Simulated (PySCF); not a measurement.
# Geometry relaxation of C$_{3}$H$_{7}$NOSi

System: C$_{3}$H$_{7}$NOSi.
Method: PBE0-D3(BJ)/def2-SVP geometry optimisation, gas phase (PySCF 2.14.0).

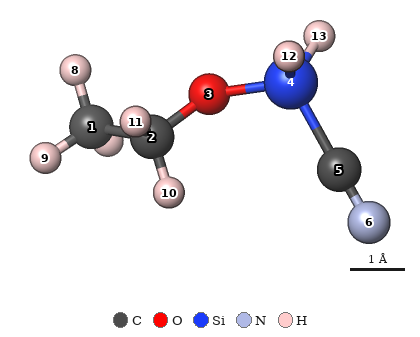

**Figure 1.** The input geometry (ball-and-stick view, seen at a tilt; atoms are numbered from 1 in the order of the input).

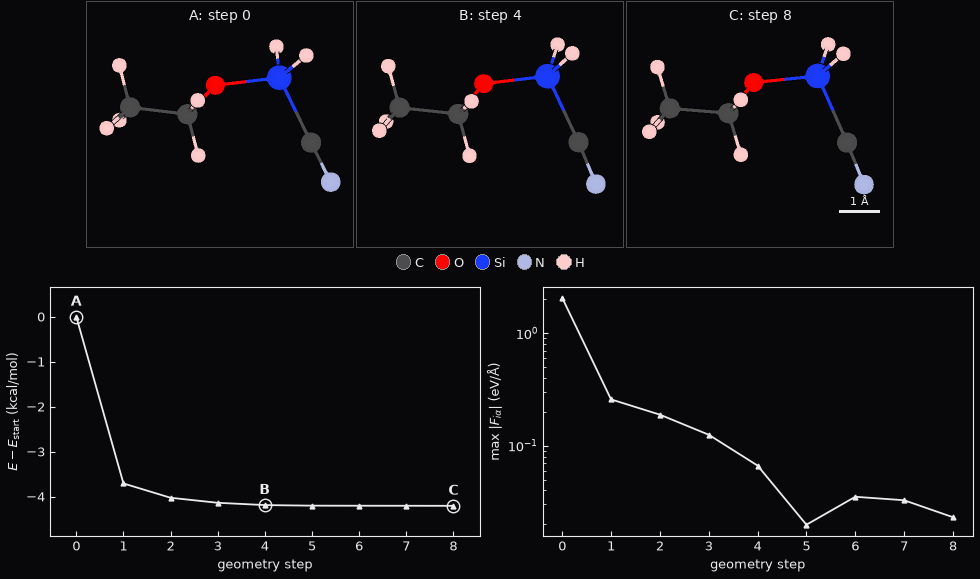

**Figure 2.** Frames of the relaxation (ball-and-stick view, seen at a tilt) above the curves, on which the letters mark them (steps are counted from 0).

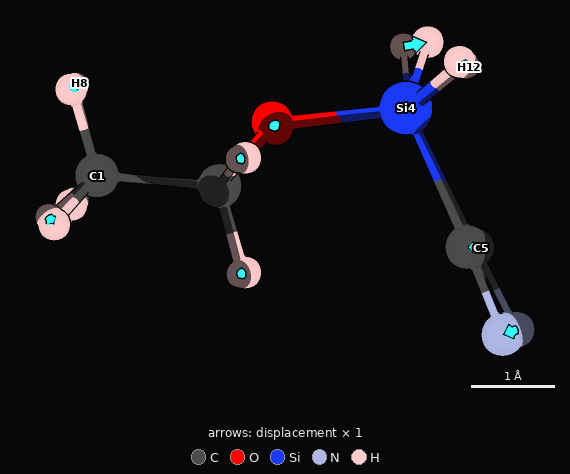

**Figure 3.** Start (faint) and end (solid) with the displacements as teal arrows, at true length (ball-and-stick view, seen at a tilt). The two geometries are laid on each other by the best rigid fit. The atom that moves furthest after the best rigid fit is H13 (0.30 Å). Largest moves by element: H 0.30 Å, N 0.20 Å, O 0.14 Å, C 0.11 Å, Si 0.06 Å. Among the contacts that change: Si4–H13 1.449 → 1.480 Å, C5–N6 1.134 → 1.160 Å, C1–H9 1.076 → 1.100 Å, C2–O3 1.394 → 1.417 Å. Among the angles that change: O3–Si4–H13 98.6° → 108.4°, C2–O3–Si4 132.1° → 125.0°, H12–Si4–H13 118.9° → 112.6°. After 8 geometry steps the energy has fallen by 4.21 kcal/mol. Largest force component: 2.1 eV/Å at the start, 0.023 eV/Å at the end. (Atoms are counted from 1 in the order of the input.)

These pictures come from the run below.

The input
```
{"job": {"xc": "PBE0", "basis": "def2-SVP", "d3": "d3bj", "grid": 1, "shake": 0.01, "kind": "geom"}, "charge": 0, "multiplicity": 1}
C     -2.098030     0.044910    -0.519400
C     -0.804550    -0.479850    -0.004290
O      0.070590     0.585760     0.202210
Si     1.642110     0.650100     0.740970
C      2.740930    -0.383060    -0.355390
N      3.416440    -1.008710    -1.017300
H     -1.947170     0.600670    -1.457060
H     -2.530600     0.766010     0.194040
H     -2.817190    -0.739840    -0.674350
H     -0.364480    -1.175680    -0.716260
H     -0.964160    -1.018050     0.948650
H      1.787410     0.071840     2.087460
H      1.874530     2.069010     0.560390
```

The first line tells a small driver script what to run in PySCF; the rest is the geometry in Å.

Run as:
```bash
OMP_NUM_THREADS=1 python <driver script> task.json out
```

What the program printed
```
step   0  E = -537.32992659  max force = 0.040153
step   1  E = -537.33583432  max force = 0.005018
step   2  E = -537.33634196  max force = 0.003670
step   3  E = -537.33651996  max force = 0.002433
step   4  E = -537.33660146  max force = 0.001294
step   5  E = -537.33662178  max force = 0.000385
step   6  E = -537.33662454  max force = 0.000682
step   7  E = -537.33662572  max force = 0.000637
step   8  E = -537.33662787  max force = 0.000449
optimisation converged
```

Trajectory as extended XYZ (Å, eV, eV/Å), 9 frames, from step=0 to step=8
```
13
Properties=species:S:1:pos:R:3:forces:R:3 step=0 energy=-14621.49205
C    -2.0980    0.0449   -0.5194   -0.1241   1.1171   0.0101
C    -0.8045   -0.4798   -0.0043    0.1418  -0.2131   0.5393
O     0.0706    0.5858    0.2022    0.7053   0.4099   0.1601
Si    1.6421    0.6501    0.7410   -1.2835  -0.4513  -0.5452
C     2.7409   -0.3831   -0.3554   -1.9941   2.0648   2.0353
N     3.4164   -1.0087   -1.0173    2.0589  -1.9765  -2.0599
H    -1.9472    0.6007   -1.4571    0.0076  -0.1256  -0.0802
H    -2.5306    0.7660    0.1940    0.0272  -0.0846   0.0298
H    -2.8172   -0.7398   -0.6744   -0.5344  -0.6682  -0.1978
H    -0.3645   -1.1757   -0.7163    0.1856  -0.5048  -0.3373
H    -0.9642   -1.0180    0.9486   -0.0057  -0.1442  -0.0202
H     1.7874    0.0718    2.0875    0.1640   0.0215   0.3224
H     1.8745    2.0690    0.5604    0.6513   0.5552   0.1436
13
Properties=species:S:1:pos:R:3:forces:R:3 step=1 energy=-14621.65281
C    -1.9687   -0.2140   -0.7195   -0.0496  -0.1023   0.0197
C    -0.6406   -0.6837   -0.1744   -0.0177   0.0301  -0.0851
O     0.1765    0.4519    0.0361   -0.0528   0.0716   0.0522
Si    1.6474    0.5956    0.7539    0.0288  -0.0810  -0.0029
C     2.8582   -0.4336   -0.2162    0.2228  -0.2580  -0.1975
N     3.5648   -1.0754   -0.8786   -0.1380   0.1264   0.1708
H    -1.8301    0.2935   -1.6836    0.0100   0.0249  -0.0411
H    -2.4307    0.4978   -0.0221   -0.0258   0.0396   0.0327
H    -2.6655   -1.0554   -0.8634    0.0905   0.0033  -0.0007
H    -0.1532   -1.3795   -0.8849    0.0299   0.0834   0.0620
H    -0.7868   -1.2359    0.7713    0.0311   0.0121   0.0573
H     1.6917    0.1239    2.1674   -0.0488  -0.0603  -0.0507
H     2.1126    1.9929    0.6421   -0.0805   0.1102  -0.0166
13
Properties=species:S:1:pos:R:3:forces:R:3 step=2 energy=-14621.66662
C    -1.9707   -0.2221   -0.7190    0.0163   0.0058   0.0219
C    -0.6312   -0.6531   -0.1729    0.0638  -0.0624  -0.0081
O     0.1726    0.4887    0.0378   -0.1107   0.1887  -0.0208
Si    1.6481    0.5992    0.7477    0.0829  -0.0449   0.0135
C     2.8485   -0.4548   -0.2218    0.0035  -0.0040  -0.0367
N     3.5473   -1.1111   -0.8750   -0.0080   0.0032   0.0468
H    -1.8459    0.2889   -1.6848   -0.0015   0.0035   0.0028
H    -2.4598    0.4749   -0.0224   -0.0051  -0.0084  -0.0046
H    -2.6305   -1.0905   -0.8641    0.0229  -0.0079  -0.0078
H    -0.1212   -1.3324   -0.8800   -0.0219  -0.0291  -0.0017
H    -0.7575   -1.2072    0.7759   -0.0190  -0.0026   0.0125
H     1.6664    0.0938    2.1482    0.0014  -0.0345  -0.0045
H     2.1094    2.0040    0.6584   -0.0246  -0.0075  -0.0132
13
Properties=species:S:1:pos:R:3:forces:R:3 step=3 energy=-14621.67147
C    -1.9660   -0.2307   -0.7204    0.0061   0.0296  -0.0032
C    -0.6212   -0.6312   -0.1691    0.0537  -0.0726   0.0242
O     0.1634    0.5247    0.0413   -0.0987   0.1251  -0.0426
Si    1.6449    0.6051    0.7456    0.0766  -0.0459   0.0399
C     2.8312   -0.4622   -0.2288   -0.0676   0.0848   0.0049
N     3.5237   -1.1308   -0.8750    0.0439  -0.0455  -0.0074
H    -1.8490    0.2822   -1.6866   -0.0038  -0.0003   0.0106
H    -2.4786    0.4536   -0.0277   -0.0005  -0.0179  -0.0064
H    -2.5971   -1.1188   -0.8691   -0.0184  -0.0069  -0.0130
H    -0.0998   -1.3055   -0.8723   -0.0041  -0.0316  -0.0052
H    -0.7420   -1.1847    0.7819   -0.0079   0.0068  -0.0049
H     1.6535    0.0680    2.1346    0.0111  -0.0016   0.0073
H     2.1128    2.0085    0.6736    0.0096  -0.0239  -0.0042
13
Properties=species:S:1:pos:R:3:forces:R:3 step=4 energy=-14621.67368
C    -1.9601   -0.2410   -0.7266    0.0079   0.0139  -0.0107
C    -0.6137   -0.6154   -0.1602    0.0148  -0.0519   0.0089
O     0.1514    0.5558    0.0499   -0.0360   0.0426  -0.0126
Si    1.6403    0.6096    0.7487    0.0301  -0.0252   0.0246
C     2.8102   -0.4603   -0.2411   -0.0557   0.0665  -0.0045
N     3.4969   -1.1369   -0.8852    0.0360  -0.0336  -0.0110
H    -1.8427    0.2731   -1.6921    0.0019   0.0016   0.0079
H    -2.4954    0.4326   -0.0412    0.0006  -0.0109   0.0017
H    -2.5709   -1.1421   -0.8829   -0.0168  -0.0010  -0.0076
H    -0.0774   -1.2883   -0.8540    0.0016  -0.0155  -0.0021
H    -0.7350   -1.1640    0.7937   -0.0058   0.0102  -0.0064
H     1.6501    0.0471    2.1279    0.0036   0.0155   0.0065
H     2.1218    2.0082    0.6912    0.0178  -0.0122   0.0053
13
Properties=species:S:1:pos:R:3:forces:R:3 step=5 energy=-14621.67424
C    -1.9542   -0.2478   -0.7337    0.0000  -0.0016  -0.0098
C    -0.6119   -0.6128   -0.1510   -0.0069  -0.0171  -0.0120
O     0.1431    0.5666    0.0598    0.0048  -0.0102   0.0185
Si    1.6367    0.6118    0.7534    0.0009  -0.0030  -0.0014
C     2.7969   -0.4519   -0.2525   -0.0198   0.0196  -0.0134
N     3.4811   -1.1291   -0.8991    0.0117  -0.0066   0.0013
H    -1.8281    0.2669   -1.6975    0.0026   0.0033   0.0039
H    -2.5017    0.4225   -0.0549    0.0001  -0.0041   0.0026
H    -2.5592   -1.1518   -0.8976   -0.0050   0.0013  -0.0035
H    -0.0654   -1.2876   -0.8356    0.0047  -0.0017   0.0032
H    -0.7406   -1.1559    0.8048   -0.0011   0.0101  -0.0008
H     1.6531    0.0395    2.1285   -0.0004   0.0116   0.0040
H     2.1256    2.0078    0.7034    0.0083  -0.0015   0.0073
13
Properties=species:S:1:pos:R:3:forces:R:3 step=6 energy=-14621.67431
C    -1.9488   -0.2534   -0.7421   -0.0017  -0.0078  -0.0043
C    -0.6131   -0.6152   -0.1420   -0.0089   0.0110  -0.0219
O     0.1364    0.5682    0.0720    0.0190  -0.0298   0.0351
Si    1.6340    0.6134    0.7592   -0.0145   0.0104  -0.0199
C     2.7881   -0.4409   -0.2623    0.0076  -0.0145  -0.0112
N     3.4716   -1.1150   -0.9132   -0.0055   0.0110   0.0085
H    -1.8104    0.2620   -1.7038    0.0014   0.0033  -0.0004
H    -2.5055    0.4160   -0.0702   -0.0012   0.0004   0.0016
H    -2.5519   -1.1574   -0.9143    0.0055   0.0006  -0.0007
H    -0.0573   -1.2924   -0.8170    0.0031   0.0029   0.0047
H    -0.7519   -1.1530    0.8151   -0.0011   0.0052   0.0024
H     1.6601    0.0368    2.1322   -0.0012   0.0022   0.0012
H     2.1242    2.0091    0.7143   -0.0026   0.0050   0.0049
13
Properties=species:S:1:pos:R:3:forces:R:3 step=7 energy=-14621.67434
C    -1.9462   -0.2559   -0.7474   -0.0011  -0.0058  -0.0014
C    -0.6149   -0.6187   -0.1382   -0.0016   0.0180  -0.0200
O     0.1338    0.5646    0.0797    0.0099  -0.0228   0.0327
Si    1.6326    0.6144    0.7629   -0.0106   0.0101  -0.0210
C     2.7864   -0.4341   -0.2649    0.0128  -0.0182  -0.0040
N     3.4708   -1.1050   -0.9182   -0.0078   0.0120   0.0073
H    -1.8004    0.2602   -1.7075    0.0002   0.0021  -0.0016
H    -2.5068    0.4137   -0.0788   -0.0015   0.0005   0.0002
H    -2.5493   -1.1590   -0.9244    0.0068  -0.0008  -0.0008
H    -0.0549   -1.2967   -0.8089    0.0018   0.0014   0.0041
H    -0.7601   -1.1548    0.8187   -0.0021   0.0018   0.0026
H     1.6653    0.0379    2.1358   -0.0006  -0.0028  -0.0001
H     2.1191    2.0116    0.7192   -0.0064   0.0045   0.0018
13
Properties=species:S:1:pos:R:3:forces:R:3 step=8 energy=-14621.67440
C    -1.9453   -0.2569   -0.7505    0.0009  -0.0011  -0.0007
C    -0.6162   -0.6212   -0.1375    0.0055   0.0114  -0.0136
O     0.1331    0.5606    0.0838   -0.0055  -0.0072   0.0231
Si    1.6319    0.6152    0.7651    0.0002   0.0045  -0.0141
C     2.7878   -0.4305   -0.2637    0.0062  -0.0075   0.0032
N     3.4737   -1.0991   -0.9175   -0.0026   0.0053   0.0020
H    -1.7961    0.2601   -1.7097   -0.0005   0.0008  -0.0009
H    -2.5076    0.4125   -0.0830   -0.0012  -0.0011  -0.0007
H    -2.5480   -1.1596   -0.9300    0.0039  -0.0017  -0.0017
H    -0.0547   -1.2990   -0.8069    0.0012  -0.0019   0.0027
H    -0.7647   -1.1577    0.8187   -0.0032   0.0000   0.0010
H     1.6683    0.0395    2.1382    0.0000  -0.0034   0.0000
H     2.1132    2.0143    0.7211   -0.0048   0.0017  -0.0001
```

Key numbers

| quantity | value |
| --- | --- |
| outcome | converged |
| total energy | −537.336628 hartree |
| dipole moment | 3.11 D |
| point group | C1 |
| hardware | 1 CPU thread, shared host |
| wall time | 44 s |
| peak memory | 0.5 GiB |

Hardware: one thread of Arm Neoverse V2. The machine was shared with other jobs.
